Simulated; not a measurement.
PbO₂

Input

```
crystal:
  lattice:
    - [5.0567235523, 0.0, 0.0]
    - [0.0, 5.0567235523, 0.0]
    - [0.0, 0.0, 3.2565555144]
  atoms:
    - { symbol: Pb, position: [0.0, 0.0, 0.0] }
    - { symbol: Pb, position: [0.5, 0.5, 0.5] }
    - { symbol: O, position: [0.30496, 0.30496, 0.0] }
    - { symbol: O, position: [0.80496, 0.19504, 0.5] }
    - { symbol: O, position: [0.19504, 0.80496, 0.5] }
    - { symbol: O, position: [0.69504, 0.69504, 0.0] }
basis:
  ecutwfc: 420
  ecutrho_ratio: 4
kpoints:
  mp_grid: { grid: [6, 6, 8] }
  band_path:
    path:
      - [[0.0, 0.0, 0.0], [0.0, 0.5, 0.0], [0.5, 0.5, 0.0], [0.0, 0.0, 0.0], [0.0, 0.0, 0.5], [0.0, 0.5, 0.5], [0.5, 0.5, 0.5], [0.0, 0.0, 0.5]]
      - [[0.0, 0.5, 0.0], [0.0, 0.5, 0.5]]
      - [[0.5, 0.5, 0.0], [0.5, 0.5, 0.5]]
    npoints: 10
hamiltonian:
  xc: pbe
scf:
  occupations: { method: gaussian, width: 0.05 }
output:
  forces: true
  stress: true
  eigenvalues: true
  populations: true
  eigenstates:
    nscf_kmesh: { grid: [8, 8, 10] }
    de_dk: true
    e_range: [-2.5, 2.56488612195]
  write_density: true
  write_potential: true
  elf: true
  volumetric_format: npy
magnetization:
  noncollinear: true
  spin_orbit: true
```

Launched as:

```sh
dft run input.yaml --threads 8 --pin off --max-ram 15360MiB --backend cpu --events-out ev --progress --plain --runs-dir out
```

Below, planes, directions and counts refer to the conventional cell (a = 5.06 Å, b = 5.06 Å, c = 3.26 Å, α = 90.00°, β = 90.00°, γ = 90.00°).

Space group P4₂/mnm; started from the rutile prototype; computed pressure about 10 GPa in this cell.

All numbers below come from DFT PBE, spin-orbit coupling, plane waves, PAW.

Core electrons are frozen (PAW), and the valence fields are smoothed inside the atomic spheres.

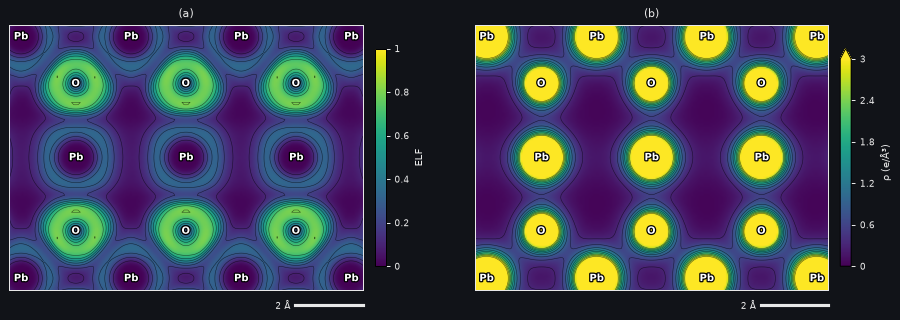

Figure 1. (a) ELF; (b) valence pseudo-density on the (11̄0) plane of the conventional cell.

> Describe what can be read from this map.

The section cuts through Pb and O sites.
Pb–O (2.14 Å): ρ is about 0.67 e/Å³ halfway; the ELF peaks at about 0.80 in the valence shell of O, 0.6 Å from its nucleus, and drops to about 0.25 between the two atoms.
Between the atoms the lowest density in this plane is 0.04 e/Å³.

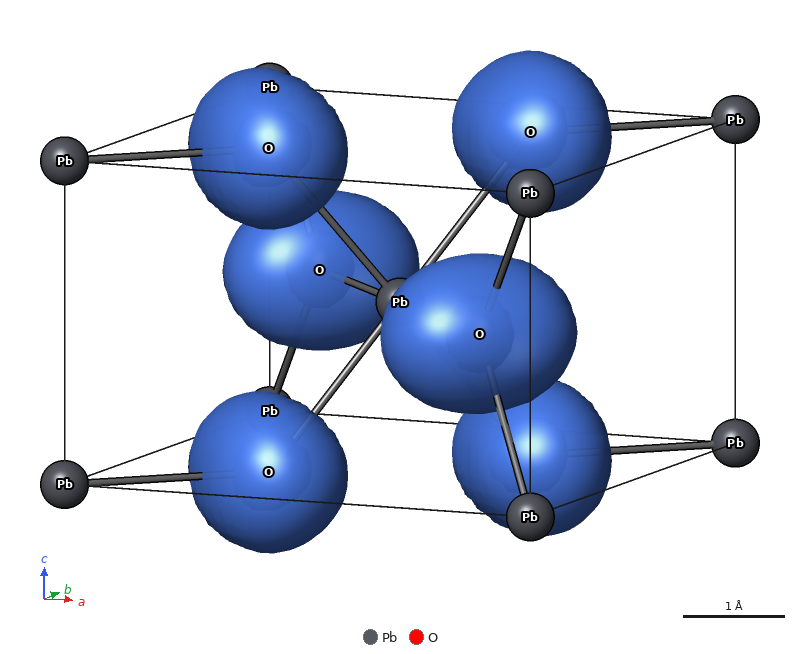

Figure 2. Isosurface of the ELF at 0.7 (blue), seen slightly off an axis. Only the valence region is drawn (cores and ρ < 0.01 e/Å³ removed). Sticks mark near contacts.

> Identify the bonds, lone pairs and shells in this picture.

At this value the surface marks out four regions wrapped around O (the valence shell of each), counted in one cell of 6 atoms. Any copies at cell faces, edges or corners count once.

Run time: the PBE single point with spin-orbit coupling behind this (6 atoms in its input) needed 16 s (wall time) on 8 threads of AMD EPYC 9R45 (Zen 5), with a peak memory of 1.4 GiB. The host was shared, and the program was a development build.
